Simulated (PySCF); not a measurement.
Geometry relaxation of B2NH4Cl

System: B2NH4Cl, SMILES BNBCl.
Method: PBE0-D3(BJ)/def2-SVP geometry optimisation, gas phase (PySCF 2.14.0).

It belongs to a series of runs on one base structure; here: H on B replaced by Cl.

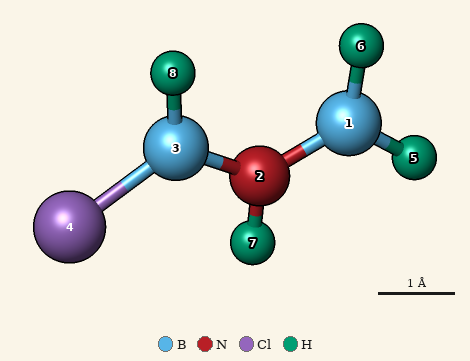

Figure 1. The input geometry (ball-and-stick view, seen at a tilt; atoms are numbered from 1 in the order of the input).

Input file
```
{"job": {"xc": "PBE0", "basis": "def2-SVP", "d3": "d3bj", "grid": 1, "shake": 0.01, "kind": "geom"}, "charge": 0, "multiplicity": 1}
B     -1.277820     0.305110    -0.106900
N     -0.039510    -0.249820    -0.353090
B      1.133420    -0.071160     0.381700
Cl     2.604860    -0.886120    -0.111920
H     -2.188730     0.067110    -0.837600
H     -1.423300     1.053080     0.798980
H      0.045640    -0.865820    -1.150130
H      1.200570     0.628480     1.326490
```

The first line tells a small driver script what to run in PySCF; the rest is the geometry in Å.

Launched with:
```bash
OMP_NUM_THREADS=1 python <driver script> task.json out
```

What the program printed
```
step   0  E = -566.64937765  max force = 0.022196
step   1  E = -566.65190694  max force = 0.004005
step   2  E = -566.65192086  max force = 0.000974
step   3  E = -566.65195215  max force = 0.000705
step   4  E = -566.65195141  max force = 0.000505
step   5  E = -566.65195707  max force = 0.000212
optimisation converged
```

Trajectory as extended XYZ (Å, eV, eV/Å), 6 frames, from step=0 to step=5
```
8
Properties=species:S:1:pos:R:3:forces:R:3 step=0 energy=-15419.31495
B    -1.2778    0.3051   -0.1069   -1.1414   0.6236   0.0524
N    -0.0395   -0.2498   -0.3531    0.7072  -0.7659  -0.5972
B     1.1334   -0.0712    0.3817    0.7018  -0.0097   0.1401
Cl    2.6049   -0.8861   -0.1119    0.1915  -0.1653  -0.1104
H    -2.1887    0.0671   -0.8376   -0.3065  -0.1654  -0.2469
H    -1.4233    1.0531    0.7990   -0.0224   0.3096   0.5166
H     0.0456   -0.8658   -1.1501   -0.0157  -0.2002  -0.2605
H     1.2006    0.6285    1.3265   -0.1145   0.3734   0.5060
8
Properties=species:S:1:pos:R:3:forces:R:3 step=1 energy=-15419.38378
B    -1.1782    0.6814    0.0018    0.2060  -0.1406  -0.0416
N     0.0910    0.0944   -0.2629   -0.1327   0.1227   0.0691
B     1.2754    0.3029    0.4887   -0.0394  -0.0500  -0.0465
Cl    2.7568   -0.5185    0.0076    0.0137   0.0065   0.0061
H    -2.1035    0.4117   -0.7221   -0.0480   0.0055  -0.0364
H    -1.3012    1.4221    0.9423    0.0226   0.0426   0.0431
H     0.1640   -0.5281   -1.0633    0.0005  -0.0133  -0.0067
H     1.2945    1.0215    1.4496   -0.0226   0.0267   0.0129
8
Properties=species:S:1:pos:R:3:forces:R:3 step=2 energy=-15419.38416
B    -1.1696    0.6756    0.0022    0.0163   0.0082  -0.0151
N     0.0886    0.0816   -0.2760   -0.0199  -0.0017   0.0012
B     1.2657    0.2967    0.4829    0.0501   0.0261   0.0304
Cl    2.7709   -0.4991    0.0328   -0.0459  -0.0112  -0.0231
H    -2.1141    0.4316   -0.7097    0.0150  -0.0198  -0.0110
H    -1.2635    1.4186    0.9473   -0.0054  -0.0007   0.0065
H     0.1594   -0.5412   -1.0767   -0.0018  -0.0007   0.0059
H     1.2613    1.0234    1.4391   -0.0084  -0.0003   0.0052
8
Properties=species:S:1:pos:R:3:forces:R:3 step=3 energy=-15419.38501
B    -1.1708    0.6761    0.0005   -0.0178   0.0178  -0.0071
N     0.0903    0.0872   -0.2686   -0.0363   0.0109   0.0087
B     1.2678    0.3014    0.4895    0.0319  -0.0155  -0.0192
Cl    2.7576   -0.5094    0.0175    0.0164   0.0026   0.0159
H    -2.1063    0.4219   -0.7205    0.0072  -0.0026   0.0064
H    -1.2768    1.4207    0.9438   -0.0041  -0.0064  -0.0049
H     0.1642   -0.5369   -1.0680    0.0066  -0.0005   0.0062
H     1.2726    1.0262    1.4475   -0.0038  -0.0063  -0.0060
8
Properties=species:S:1:pos:R:3:forces:R:3 step=4 energy=-15419.38499
B    -1.1739    0.6790   -0.0006    0.0125  -0.0082   0.0093
N     0.0893    0.0915   -0.2651    0.0207  -0.0176  -0.0228
B     1.2719    0.3000    0.4878   -0.0119   0.0130   0.0260
Cl    2.7619   -0.5131    0.0202   -0.0174   0.0015  -0.0052
H    -2.1041    0.4169   -0.7250   -0.0053   0.0080   0.0021
H    -1.2878    1.4229    0.9419    0.0031   0.0033  -0.0038
H     0.1621   -0.5333   -1.0639   -0.0012  -0.0070  -0.0079
H     1.2791    1.0233    1.4465   -0.0005   0.0070   0.0023
8
Properties=species:S:1:pos:R:3:forces:R:3 step=5 energy=-15419.38514
B    -1.1722    0.6783   -0.0009    0.0033  -0.0073   0.0043
N     0.0898    0.0894   -0.2675    0.0040  -0.0032  -0.0093
B     1.2700    0.3007    0.4882   -0.0015   0.0000   0.0109
Cl    2.7609   -0.5115    0.0221   -0.0049   0.0007  -0.0006
H    -2.1053    0.4194   -0.7227   -0.0017   0.0039  -0.0010
H    -1.2825    1.4220    0.9423    0.0015   0.0035  -0.0034
H     0.1632   -0.5356   -1.0663    0.0001  -0.0016  -0.0002
H     1.2747    1.0247    1.4465   -0.0008   0.0040  -0.0009
```

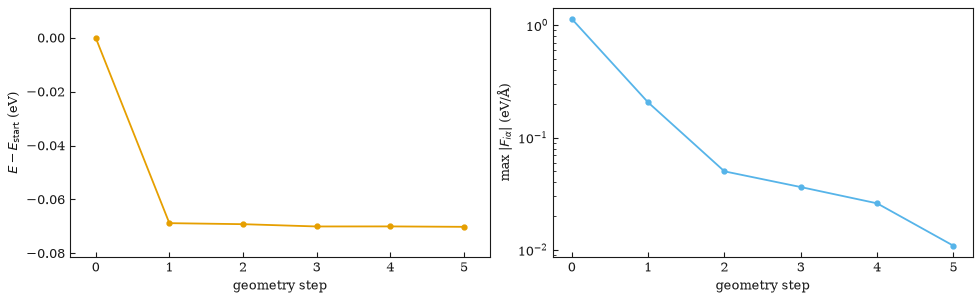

Figure 2. Progress of the relaxation, step by step (steps are counted from 0).

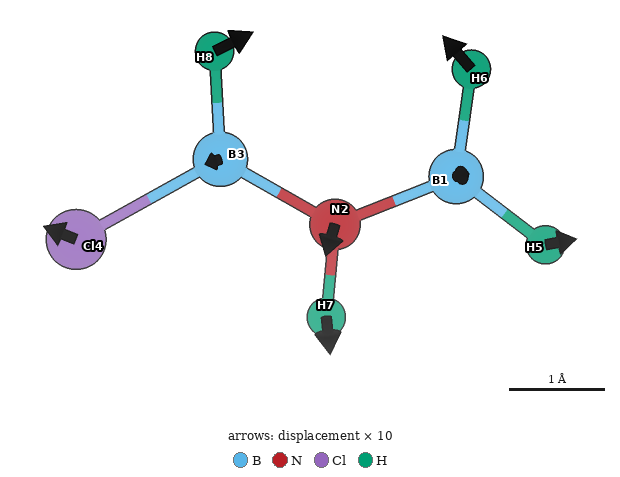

Figure 3. The starting structure with the displacements as black arrows, magnified 10 times (ball-and-stick view, seen at a tilt). The two geometries are laid on each other by the best rigid fit. The largest move after the best rigid fit is that of H6, 0.047 Å. By element the largest moves are H 0.047 Å, Cl 0.038 Å, N 0.037 Å, B 0.021 Å. Among the contacts that change: B1–N2 1.379 → 1.418 Å, B3–H8 1.178 → 1.201 Å, B1–H6 1.184 → 1.206 Å, N2–B3 1.396 → 1.417 Å. Among the angles that change: B1–N2–B3 127.5° → 125.4°, Cl4–B3–H8 117.0° → 119.1°. The energy falls by 0.070 eV in 5 geometry steps. Largest force component: 1.1 eV/Å at the start, 0.011 eV/Å at the end. (Atoms are counted from 1 in the order of the input.)

Results in brief

- outcome: converged
- total energy: −566.651957 hartree
- dipole moment: 1.07 D
- point group: Cs
- hardware: 1 CPU thread, shared host
- wall time: 11 s
- peak memory: 0.33 GiB

Hardware used: one thread of Arm Neoverse V1. The machine was shared with other jobs.
